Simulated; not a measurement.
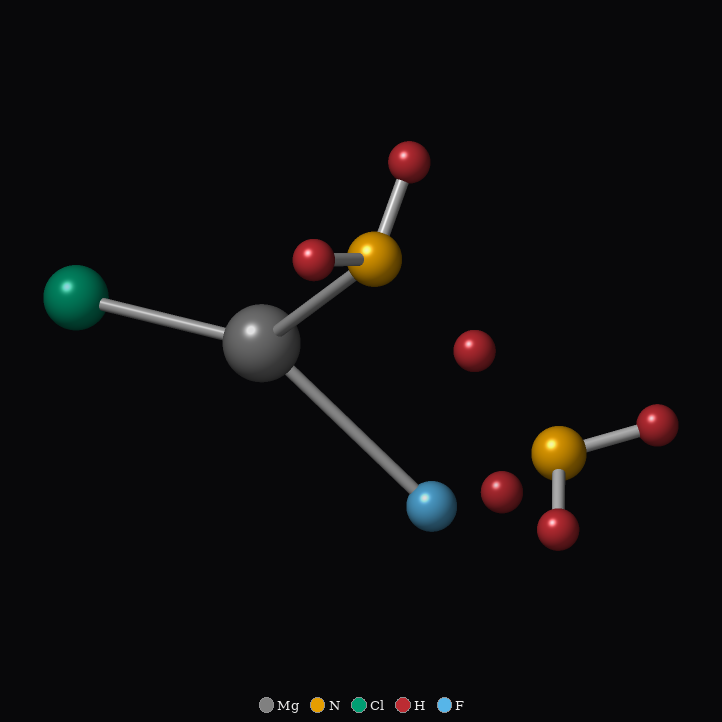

Starting geometry of the run.

Input file:

```yaml
crystal:
  periodic: [false, false, false]
  atoms:
    - {symbol: Mg, position_ang: [-1.865363, -0.282807, -0.785556]}
    - {symbol: N, position_ang: [0.260266, -1.379786, -0.150538]}
    - {symbol: Cl, position_ang: [-3.748723, -0.858775, -1.773100]}
    - {symbol: H, position_ang: [0.033235, 1.529662, 0.373065]}
    - {symbol: F, position_ang: [-1.100087, 1.776373, 0.042182]}
    - {symbol: H, position_ang: [0.900271, -0.283233, 0.283533]}
    - {symbol: N, position_ang: [1.214166, 0.969386, 0.642115]}
    - {symbol: H, position_ang: [0.729357, -1.850082, -0.925411]}
    - {symbol: H, position_ang: [0.147908, -2.085213, 0.578766]}
    - {symbol: H, position_ang: [1.467111, 1.075371, 1.623640]}
    - {symbol: H, position_ang: [1.961859, 1.389104, 0.091302]}
basis:
  gaussian: {orbitals: def2-SVP}
hamiltonian: {xc: pbe0, dispersion: d4}
saddle:
  f_tol: 0.03
  max_steps: 150
  mode_guess:
    - [-0.5329, 1.3204, 0.0960]
    - [1.3359, 0.3740, 0.5801]
    - [0.0000, 0.0000, 0.0000]
    - [1.8246, -0.6244, 0.4759]
    - [-1.2656, -0.6726, -0.6269]
    - [-0.7112, -1.7519, -0.5911]
    - [-0.6507, 1.3545, 0.0659]
    - [0.0000, 0.0000, 0.0000]
    - [0.0000, 0.0000, 0.0000]
    - [0.0000, 0.0000, 0.0000]
    - [0.0000, 0.0000, 0.0000]
```

Output (its end):

```
mean field -23741.28960259 eV, -872.4763004710 hartree, gradient 3.2e-6 eV, S^2 0.000000; 0 other end points of the search recorded, 0 dependent functions left out
the calculation of the forces begins
reference -23741.28965640 eV, -872.4763024487 hartree; 29, 29 occupied and 79, 79 virtual orbitals, 1100 factors
saddle step 149: F+E_penalty+E_count = -23741.37999667 eV  max|allowed force component| = 2.046e-1 eV/Å  curvature = -0.1470 eV/Å²  mode residual = 2.68e-1 eV/Å²  Δτ_max = 0.0615 Å  (1 rotations, 3 force calls, 59 SCF iters)  cluster: 3 rotations left out, max|force component along them| = 1.165e-7 eV/Å
these checks for a lower state are left out or cut short: starts, cluster_reference, orbital_swaps, neighbouring_geometries, increment
1100 factors; integrals over basis functions are off by at most 6.4e-4 eV
mean field -23741.28668457 eV, -872.4761932360 hartree, gradient 9.0e-6 eV, S^2 0.000000; 0 other end points of the search recorded, 0 dependent functions left out
the calculation of the forces begins
reference -23741.28673841 eV, -872.4761952144 hartree; 29, 29 occupied and 79, 79 virtual orbitals, 1100 factors
these checks for a lower state are left out or cut short: stability, starts, cluster_reference, orbital_swaps, neighbouring_geometries, increment
1100 factors; integrals over basis functions are off by at most 6.4e-4 eV
mean field -23741.28827594 eV, -872.4762517177 hartree, gradient 1.8e-6 eV, S^2 0.000000; 0 other end points of the search recorded, 0 dependent functions left out
the calculation of the forces begins
reference -23741.28832977 eV, -872.4762536958 hartree; 29, 29 occupied and 79, 79 virtual orbitals, 1100 factors
these checks for a lower state are left out or cut short: stability, starts, cluster_reference, orbital_swaps, neighbouring_geometries, increment
1100 factors; integrals over basis functions are off by at most 6.4e-4 eV
mean field -23741.28565963 eV, -872.4761555699 hartree, gradient 2.7e-6 eV, S^2 0.000000; 0 other end points of the search recorded, 0 dependent functions left out
the calculation of the forces begins
reference -23741.28571345 eV, -872.4761575479 hartree; 29, 29 occupied and 79, 79 virtual orbitals, 1100 factors
saddle step 150: F+E_penalty+E_count = -23741.37701066 eV  max|allowed force component| = 1.755e-1 eV/Å  curvature = -0.0623 eV/Å²  mode residual = 2.89e-1 eV/Å²  Δτ_max = 0.0900 Å  (1 rotations, 3 force calls, 59 SCF iters)  cluster: 3 rotations left out, max|force component along them| = 1.140e-7 eV/Å
Error: the saddle search did not converge after 150 steps: max|allowed force component| = 1.75e-1 eV/Å (threshold 3.0e-2). At the last step the curvature along the mode is -0.062 eV/Å² (extrapolated from the last rotation, not read by a force call), negative, as on the way to a saddle point. To go on, set a larger `saddle.max_steps` (a set value also replaces the default of 250 for a search that goes on from a second negative curvature), or search again from the last step's geometry and mode. From 82 of its steps this search moved with no negative curvature along its mode to follow. A search started from a geometry of this one does not count those moves and, where it converges, warns only of its own. With `saddle.order_check` unset, a search from the last step can check the order less strictly than this one. `saddle.order_check: true` asks for the full check and warns where it cannot tell. Where this run's directory can be resumed (`checkpoint.write`), a resume goes on for up to `saddle.max_steps` more
F+E_penalty+E_count at the last step = -23741.37701066 eV
to start another search from the last step: its geometry and its mode (saddle.mode_guess, Cartesian), with saddle.order_check: true (the message says why):
  atoms:
    - { symbol: Mg, position_ang: [-7.60862056, -4.64221470, -3.71745742] }
    - { symbol: N, position_ang: [-5.85346529, -5.01917654, -3.05939819] }
    - { symbol: Cl, position_ang: [-9.45470810, -4.88537394, -4.92304759] }
    - { symbol: H, position_ang: [-7.08924502, -2.37229540, -2.53922760] }
    - { symbol: F, position_ang: [-7.88693644, -2.73387089, -2.86519338] }
    - { symbol: H, position_ang: [11.35416854, 7.32305430, 5.35525821] }
    - { symbol: N, position_ang: [12.08953154, 7.89899020, 5.76320534] }
    - { symbol: H, position_ang: [-5.14249532, -5.44724674, -3.65057371] }
    - { symbol: H, position_ang: [-5.63281796, -5.33258903, -2.11679462] }
    - { symbol: H, position_ang: [12.34046801, 7.40969417, 6.62301894] }
    - { symbol: H, position_ang: [12.88412059, 7.80102857, 5.13020803] }
  mode_guess:
    - [-0.01753515, 0.08564868, 0.02096479]
    - [0.01432155, 0.27953104, 0.10346889]
    - [0.00875427, 0.03946802, 0.00953293]
    - [0.49339539, -0.47779165, -0.01168892]
    - [0.22255070, 0.04420683, 0.04911383]
    - [-0.14929065, -0.19680687, -0.09127937]
    - [-0.20917151, -0.11602495, -0.09934815]
    - [0.04208169, 0.32668667, 0.09828614]
    - [-0.02800203, 0.15081210, 0.07277161]
    - [-0.18944432, -0.06033773, -0.07304665]
    - [-0.18765995, -0.07539214, -0.07877511]
  order_check: true
```

The run did not converge.

Run time: the calculation behind this (11 atoms in its input) lasted 3.6 min of wall time on 8 threads (processor not recorded). The program was a development build.
